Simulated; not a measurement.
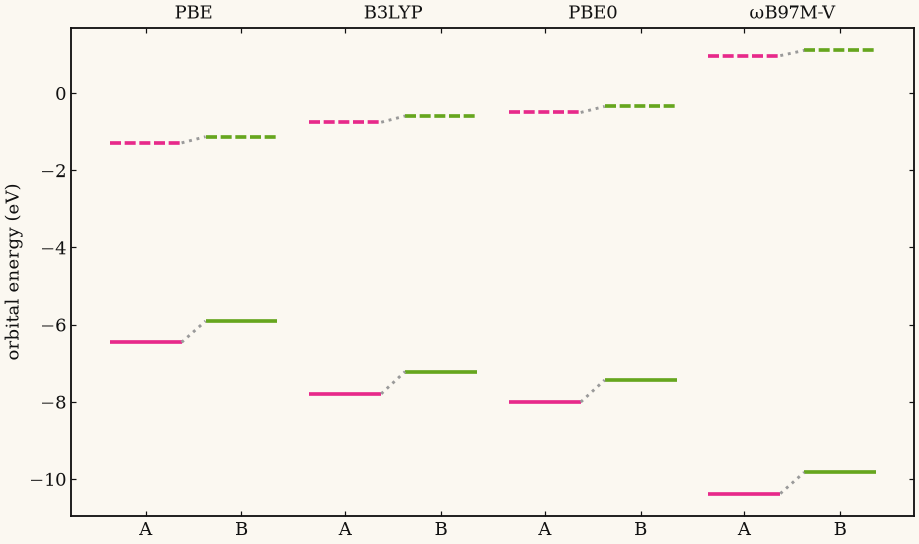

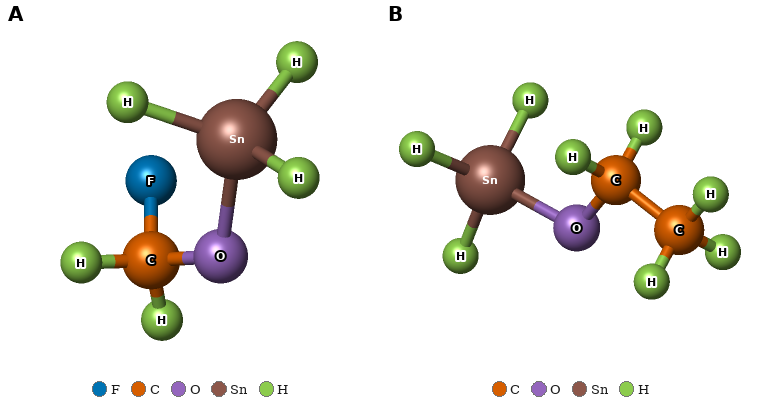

One change: A, CH₅FOSn (SMILES FC[O][SnH3]), becomes B, C₂H₈OSn (SMILES CC[O][SnH3]). F on C is replaced by CH₃. HOMO (solid) and LUMO (dashed) computed in def2-TZVPP at PBE0-D4/def2-TZVP geometries, both minima by their frequencies, gas phase. Empty levels above zero depend strongly on the basis.

Question: What does the change do to HOMO and LUMO?

Answer: PBE: the HOMO rises by 0.55 eV, the LUMO rises by 0.16 eV, and the separation goes from 5.17 to 4.78 eV. B3LYP: the HOMO rises by 0.58 eV, the LUMO rises by 0.16 eV, and the separation goes from 7.04 to 6.62 eV. PBE0: the HOMO rises by 0.57 eV, the LUMO rises by 0.16 eV, and the separation goes from 7.51 to 7.09 eV. ωB97M-V: the HOMO rises by 0.55 eV, the LUMO rises by 0.14 eV, and the separation goes from 11.35 to 10.93 eV.

Question: Do the functionals agree on the effect?

Answer: They agree on the direction for both levels; the HOMO shift lies between 0.55 and 0.58 eV and the LUMO shift between 0.14 and 0.16 eV, while the separations themselves differ by up to 6.2 eV between functionals.

Known limits of this run: core potentials past krypton; spin-orbit coupling is left out, and with Sn it can shift these values; one conformer of each flexible molecule.
